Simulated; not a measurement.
Run report: BNH$_{3}$SO (charge −1), nudged elastic band

- system: BNH$_{3}$SO, charge −1
- method: RKS B3LYP/STO-3G

It belongs to a series of runs on one base structure; here: band between the two ends.

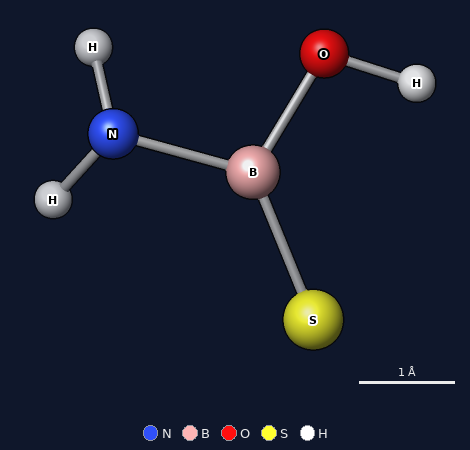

*The structure as given in the input (ball-and-stick view, seen on its broad side).*

Bond lengths as drawn: B–N 1.54 Å, B–O 1.46 Å, B–S 1.68 Å, H–N 1.06 Å and H–O 1.02 Å.

Input file:
```yaml
crystal:
  periodic: [false, false, false]
  atoms:
    - { symbol: "N", position_ang: [-0.603548, 1.009005, 0.249207] }
    - { symbol: B, position_ang: [-0.089346, -0.423809, 0.035054] }
    - { symbol: O, position_ang: [1.338589, -0.374361, 0.315943] }
    - { symbol: S, position_ang: [-0.984581, -1.785174, -0.378083] }
    - { symbol: H, position_ang: [0.123632, 1.720502, -0.048369] }
    - { symbol: H, position_ang: [-1.413942, 1.206859, -0.398301] }
    - { symbol: H, position_ang: [1.629215, -1.353023, 0.224537] }
total_charge: -1
basis:
  gaussian: { orbitals: STO-3G }
hamiltonian:
  xc: b3lyp
neb:
  order_check: false
  images: 8
  f_tol: 0.03
  max_iterations: 60
  climbing: false
  final_atoms:
    - { symbol: "N", position_ang: [-0.70772903, 1.06767574, 0.25309126] }
    - { symbol: B, position_ang: [0.42621342, -0.01178267, 0.22305536] }
    - { symbol: O, position_ang: [1.64954935, 0.15314334, 0.48988161] }
    - { symbol: S, position_ang: [-0.43368935, -1.68781352, -0.23301053] }
    - { symbol: H, position_ang: [-0.26744511, 2.00172976, 0.0028352] }
    - { symbol: H, position_ang: [-1.36574512, 0.91409555, -0.5663802] }
    - { symbol: H, position_ang: [0.69886483, -2.43704919, -0.1694847] }
  initial_path:
    images:
      - { positions_ang: [[-0.603548, 1.009005, 0.249207], [-0.089346, -0.423809, 0.035054], [1.338589, -0.374361, 0.315943], [-0.984581, -1.785174, -0.378083], [0.123632, 1.720502, -0.048369], [-1.413942, 1.206859, -0.398301], [1.629215, -1.353023, 0.224537]] }
      - { positions_ang: [[-0.58463895, 1.00109176, 0.21014193], [-0.03952658, -0.39982418, 0.04173105], [1.37640887, -0.34120203, 0.33504911], [-0.91857604, -1.7914391, -0.35833194], [0.10352265, 1.74162473, -0.02581481], [-1.41478328, 1.17922343, -0.39044948], [1.47761234, -1.38947561, 0.18766215]] }
      - { positions_ang: [[-0.5657299, 0.99317853, 0.17107686], [0.01029284, -0.37583936, 0.04840809], [1.41422873, -0.30804307, 0.35415522], [-0.85257109, -1.7977042, -0.33858088], [0.08341329, 1.76274746, -0.00326062], [-1.41562456, 1.15158787, -0.38259797], [1.32600969, -1.42592823, 0.15078729]] }
      - { positions_ang: [[-0.54682085, 0.98526529, 0.13201179], [0.06011226, -0.35185454, 0.05508514], [1.4520486, -0.2748841, 0.37326133], [-0.78656613, -1.80396931, -0.31882982], [0.06330394, 1.78387019, 0.01929358], [-1.41646584, 1.1239523, -0.37474645], [1.17440703, -1.46238084, 0.11391244]] }
      - { positions_ang: [[-0.52791181, 0.97735206, 0.09294672], [0.10993168, -0.32786972, 0.06176219], [1.48986847, -0.24172513, 0.39236744], [-0.72056118, -1.81023441, -0.29907877], [0.04319458, 1.80499292, 0.04184777], [-1.41730711, 1.09631673, -0.36689493], [1.02280437, -1.49883345, 0.07703758]] }
      - { positions_ang: [[-0.53948747, 0.98387103, 0.0933783], [0.16721606, -0.28208901, 0.08265123], [1.52441962, -0.18311354, 0.41169395], [-0.659351, -1.79941658, -0.2829596], [-0.00025843, 1.83624045, 0.04753712], [-1.41195191, 1.06378746, -0.3855704], [0.91943213, -1.61928081, 0.03325739]] }
      - { positions_ang: [[-0.58154786, 1.00482221, 0.13330654], [0.2319654, -0.21451243, 0.11775226], [1.55570205, -0.09904932, 0.43124087], [-0.60293558, -1.77151581, -0.27047233], [-0.0670551, 1.87761278, 0.03636164], [-1.40040021, 1.02636448, -0.43077285], [0.8642903, -1.82372291, -0.01742813]] }
      - { positions_ang: [[-0.62360825, 1.02577338, 0.17323478], [0.29671474, -0.14693584, 0.1528533], [1.58698449, -0.0149851, 0.45078778], [-0.54652017, -1.74361505, -0.25798506], [-0.13385177, 1.91898511, 0.02518616], [-1.38884852, 0.9889415, -0.4759753], [0.80914848, -2.028165, -0.06811365]] }
      - { positions_ang: [[-0.66566864, 1.04672456, 0.21316302], [0.36146408, -0.07935925, 0.18795433], [1.61826692, 0.06907912, 0.4703347], [-0.49010476, -1.71571429, -0.2454978], [-0.20064844, 1.96035743, 0.01401068], [-1.37729682, 0.95151853, -0.52117775], [0.75400665, -2.2326071, -0.11879918]] }
      - { positions_ang: [[-0.70772903, 1.06767574, 0.25309126], [0.42621342, -0.01178267, 0.22305536], [1.64954935, 0.15314334, 0.48988161], [-0.43368935, -1.68781352, -0.23301053], [-0.26744511, 2.00172976, 0.0028352], [-1.36574512, 0.91409555, -0.5663802], [0.69886483, -2.43704919, -0.1694847]] }
```

Hardware: 1 thread of Arm Neoverse V1, 24 GiB of memory available, shared host.

Command:
```bash
dft run input.yaml --threads 1 --pin off --max-ram 2048MiB --backend cpu --events-out ev --progress --plain --runs-dir out
```

Log:
```
Engine: dft, aarch64-unknown-linux-gnu
Functional definition: B3LYP
  parameter a0 = 0.2
  parameter ax = 0.72
  parameter ac = 0.81
  exchange = (1 - a0 - ax)*slater_x + ax*b88_x + a0*exact_x
  correlation = (1 - ac)*vwn_rpa_c + ac*lyp_c
383 factors; integrals over basis functions are off by at most 1.9e-5 eV
mean field evaluation 1: about -14917.5653 eV, gradient 2.0e1 eV
mean field evaluation 2: about -14912.5069 eV, gradient 4.6e1 eV
mean field evaluation 4: about -14919.5578 eV, gradient 1.5e0 eV
mean field evaluation 8: about -14919.5430 eV, gradient 3.7e-2 eV
mean field -14919.54302019 eV, -548.2830931624 hartree, gradient 8.4e-6 eV, S^2 0.000000; 0 other end points of the search recorded, 0 dependent functions left out
the calculation of the forces begins
reference -14919.54317859 eV, -548.2830989837 hartree; 20, 20 occupied and 7, 7 virtual orbitals, 383 factors
385 factors; integrals over basis functions are off by at most 3.1e-5 eV
mean field evaluation 16: about -14918.1214 eV, gradient 2.2e1 eV
mean field -14919.82340065 eV, -548.2933969545 hartree, gradient 1.8e-5 eV, S^2 0.000000; 0 other end points of the search recorded, 0 dependent functions left out
[... from here on the field's lines of each further geometry are left out, up to the last ...]
NEB iter   1: max|band force component| = 4.498e0 eV/Å  barrier→ = 2.2339 eV  barrier← = 2.5142 eV  Δτ_max = 0.1976 Å  (225 SCF iters)
NEB iter   2: max|band force component| = 2.766e0 eV/Å  barrier→ = 1.2738 eV  barrier← = 1.5542 eV  Δτ_max = 0.1619 Å  (222 SCF iters)
NEB iter   3: max|band force component| = 1.759e0 eV/Å  barrier→ = 1.3014 eV  barrier← = 1.5818 eV  Δτ_max = 0.1294 Å  (227 SCF iters)
NEB iter   4: max|band force component| = 1.078e0 eV/Å  barrier→ = 1.1453 eV  barrier← = 1.4257 eV  Δτ_max = 0.0520 Å  (229 SCF iters)
NEB iter   5: max|band force component| = 3.363e-1 eV/Å  barrier→ = 1.1119 eV  barrier← = 1.3923 eV  Δτ_max = 0.0261 Å  (207 SCF iters)
NEB iter   6: max|band force component| = 3.187e-1 eV/Å  barrier→ = 1.1019 eV  barrier← = 1.3823 eV  Δτ_max = 0.0536 Å  (204 SCF iters)
NEB iter   7: max|band force component| = 2.264e-1 eV/Å  barrier→ = 1.0950 eV  barrier← = 1.3754 eV  Δτ_max = 0.0069 Å  (209 SCF iters)
NEB iter   8: max|band force component| = 6.551e-2 eV/Å  barrier→ = 1.0951 eV  barrier← = 1.3755 eV  Δτ_max = 0.0113 Å  (186 SCF iters)
NEB iter   9: max|band force component| = 3.892e-2 eV/Å  barrier→ = 1.0960 eV  barrier← = 1.3763 eV  Δτ_max = 0.0059 Å  (192 SCF iters)
the calculation of the forces begins
reference -14919.76472933 eV, -548.2912408231 hartree; 20, 20 occupied and 7, 7 virtual orbitals, 385 factors
385 factors; integrals over basis functions are off by at most 2.4e-5 eV
mean field -14918.44692494 eV, -548.2428124050 hartree, gradient 2.1e-5 eV, S^2 0.000000; 1 other end points of the search recorded, 0 dependent functions left out
the calculation of the forces begins
reference -14918.44707505 eV, -548.2428179213 hartree; 20, 20 occupied and 7, 7 virtual orbitals, 385 factors
NEB iter  10: max|band force component| = 2.236e-2 eV/Å  barrier→ = 1.0961 eV  barrier← = 1.3765 eV  Δτ_max = 0.0000 Å  (345 SCF iters)
```

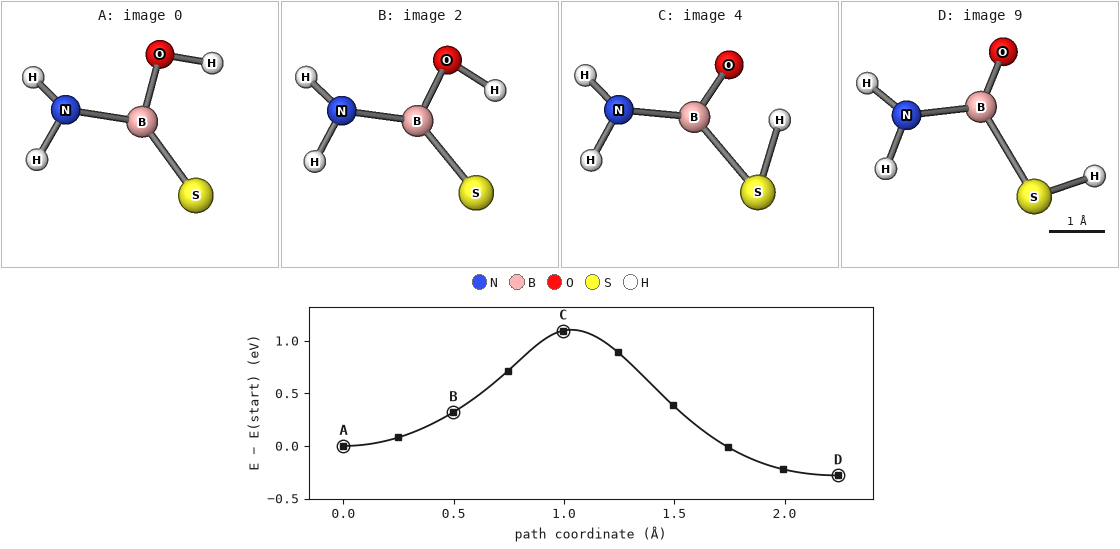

*Images of the last band (counted from 0; ball-and-stick, seen at a tilt) above the energy along the path; the line is a cubic interpolation that uses the forces.*

The highest image is number 4, 1.096 eV above the start and 1.376 eV above the end; the end lies 0.280 eV below the start. The path is 2.24 Å long. The band converged in 10 iterations.

```
Total energy: -14918.44707505 eV, -548.2428179213 hartree
Atom 0 at    -0.635632     1.094987     0.254834 Å, force     0.039981    -0.030454    -0.030801 eV/Å
Atom 1 at     0.120869    -0.219949     0.115716 Å, force    -0.130745    -0.073538    -0.024467 eV/Å
Atom 2 at     1.446501    -0.397156     0.322492 Å, force    -0.028138    -0.185633    -0.042545 eV/Å
Atom 3 at    -0.532299    -1.867912    -0.260393 Å, force    -0.120006     0.000959    -0.027810 eV/Å
Atom 4 at    -0.011159     1.909271    -0.006536 Å, force     0.027123    -0.015434     0.006443 eV/Å
Atom 5 at    -1.401650     1.149365    -0.472107 Å, force     0.006095     0.010903     0.027722 eV/Å
Atom 6 at     1.013390    -1.668609     0.045981 Å, force     0.205689     0.293197     0.091458 eV/Å
Dipole moment:    -0.128894     0.184764    -0.271467 e Å
this run last wrote the band of iteration 10 to [file]
```

The last band as extended XYZ (Å, eV, eV/Å):
```
7
Properties=species:S:1:pos:R:3:forces:R:3 image=0 energy=-14919.54302
N    -0.6035    1.0090    0.2492   -0.0056   0.0136   0.0052
B    -0.0893   -0.4238    0.0351    0.0026  -0.0093  -0.0022
O     1.3386   -0.3744    0.3159    0.0100  -0.0154  -0.0008
S    -0.9846   -1.7852   -0.3781    0.0013  -0.0024  -0.0017
H     0.1236    1.7205   -0.0484    0.0008  -0.0020  -0.0028
H    -1.4139    1.2069   -0.3983   -0.0003  -0.0002   0.0005
H     1.6292   -1.3530    0.2245   -0.0088   0.0157   0.0018
7
Properties=species:S:1:pos:R:3:forces:R:3 image=1 energy=-14919.46257
N    -0.6065    1.0342    0.2412    0.0200  -0.0660  -0.0036
B    -0.0450   -0.3777    0.0488   -0.1190  -0.1228  -0.0521
O     1.3817   -0.4179    0.3188   -0.0824   0.0955   0.0023
S    -0.8744   -1.7947   -0.3425   -0.3356   0.0566  -0.0821
H     0.0678    1.8072   -0.0261    0.1014  -0.1432  -0.0362
H    -1.4137    1.1797   -0.4228   -0.0133   0.0448   0.0565
H     1.4900   -1.4309    0.1826    0.4289   0.1351   0.1153
7
Properties=species:S:1:pos:R:3:forces:R:3 image=2 energy=-14919.22312
N    -0.6119    1.0575    0.2418    0.0564  -0.1120  -0.0383
B    -0.0018   -0.3285    0.0680   -0.2824  -0.2699  -0.1140
O     1.4148   -0.4556    0.3162   -0.0997   0.0564   0.0003
S    -0.7485   -1.8162   -0.3090   -0.6532   0.1340  -0.1335
H     0.0295    1.8615   -0.0127    0.1462  -0.1757  -0.0345
H    -1.4080    1.1632   -0.4429   -0.0235   0.0623   0.0934
H     1.3260   -1.4820    0.1386    0.8562   0.3049   0.2266
7
Properties=species:S:1:pos:R:3:forces:R:3 image=3 energy=-14918.82819
N    -0.6217    1.0789    0.2470    0.1303  -0.1276  -0.0746
B     0.0528   -0.2732    0.0919   -0.5505  -0.4147  -0.1779
O     1.4357   -0.4674    0.3136   -0.0854  -0.5822  -0.0955
S    -0.6223   -1.8440   -0.2794   -0.7546   0.1857  -0.1339
H     0.0019    1.8958   -0.0071    0.1295  -0.1080  -0.0116
H    -1.4032    1.1520   -0.4598   -0.0027   0.0392   0.1101
H     1.1568   -1.5422    0.0937    1.1335   1.0076   0.3834
7
Properties=species:S:1:pos:R:3:forces:R:3 image=4 energy=-14918.44693
N    -0.6356    1.0950    0.2548    0.0400  -0.0305  -0.0308
B     0.1209   -0.2199    0.1157   -0.1307  -0.0735  -0.0245
O     1.4465   -0.3972    0.3225   -0.0281  -0.1856  -0.0425
S    -0.5323   -1.8679   -0.2604   -0.1200   0.0010  -0.0278
H    -0.0112    1.9093   -0.0065    0.0271  -0.0154   0.0064
H    -1.4017    1.1494   -0.4721    0.0061   0.0109   0.0277
H     1.0134   -1.6686    0.0460    0.2057   0.2932   0.0915
7
Properties=species:S:1:pos:R:3:forces:R:3 image=5 energy=-14918.65195
N    -0.6584    1.1026    0.2617   -0.1515   0.0554   0.0455
B     0.1900   -0.1733    0.1369    0.5141   0.3623   0.1669
O     1.4668   -0.2812    0.3438    0.1427   0.8298   0.1317
S    -0.4862   -1.8727   -0.2528    0.3013  -0.0478   0.0588
H    -0.0285    1.9134   -0.0058   -0.1017   0.0297   0.0118
H    -1.4060    1.1437   -0.4873   -0.0178  -0.0197  -0.0975
H     0.9223   -1.8325    0.0035   -0.6871  -1.2097  -0.3173
7
Properties=species:S:1:pos:R:3:forces:R:3 image=6 energy=-14919.15558
N    -0.6850    1.1020    0.2637   -0.1378   0.0285   0.0274
B     0.2479   -0.1304    0.1566    0.4556   0.3425   0.1572
O     1.5003   -0.1532    0.3739    0.2570   0.9166   0.1712
S    -0.4627   -1.8533   -0.2500    0.0563   0.1663   0.0537
H    -0.0656    1.9233   -0.0009   -0.1776   0.0786   0.0299
H    -1.4129    1.1223   -0.5081   -0.0019  -0.0856  -0.1176
H     0.8779   -2.0107   -0.0350   -0.4515  -1.4469  -0.3218
7
Properties=species:S:1:pos:R:3:forces:R:3 image=7 energy=-14919.55352
N    -0.7040    1.0963    0.2618   -0.0526  -0.0098  -0.0016
B     0.3004   -0.0931    0.1742    0.2568   0.1878   0.0911
O     1.5419   -0.0340    0.4060    0.2151   0.5314   0.1107
S    -0.4508   -1.8098   -0.2449   -0.0195   0.2188   0.0459
H    -0.1152    1.9433    0.0081   -0.1768   0.1009   0.0389
H    -1.4115    1.0856   -0.5311    0.0341  -0.1305  -0.0833
H     0.8392   -2.1884   -0.0742   -0.2570  -0.8986  -0.2015
7
Properties=species:S:1:pos:R:3:forces:R:3 image=8 energy=-14919.76458
N    -0.7129    1.0830    0.2565   -0.0103  -0.0192  -0.0028
B     0.3601   -0.0543    0.1933    0.1212   0.0775   0.0338
O     1.5925    0.0721    0.4395    0.1189   0.1963   0.0498
S    -0.4398   -1.7549   -0.2374   -0.0090   0.1156   0.0241
H    -0.1835    1.9731    0.0205   -0.1120   0.0629   0.0234
H    -1.3949    1.0222   -0.5569    0.0463  -0.1112  -0.0397
H     0.7785   -2.3413   -0.1154   -0.1552  -0.3219  -0.0885
7
Properties=species:S:1:pos:R:3:forces:R:3 image=9 energy=-14919.82340
N    -0.7077    1.0677    0.2531    0.0119   0.0073   0.0039
B     0.4262   -0.0118    0.2231    0.0048   0.0015  -0.0002
O     1.6495    0.1531    0.4899   -0.0023  -0.0003   0.0001
S    -0.4337   -1.6878   -0.2330   -0.0029   0.0008   0.0000
H    -0.2674    2.0017    0.0028   -0.0121  -0.0107   0.0005
H    -1.3657    0.9141   -0.5664    0.0002   0.0028  -0.0045
H     0.6989   -2.4370   -0.1695    0.0003  -0.0014   0.0003
```

Key numbers:

| quantity | value |
| --- | --- |
| outcome | converged |
| highest image above the start | 1.096 eV |
| highest image above the end | 1.377 eV |
| wall time | 97 s |
| peak memory | 0.086 GiB |

Remarks:

Whether the highest image is a saddle point, and of what order, was not checked.
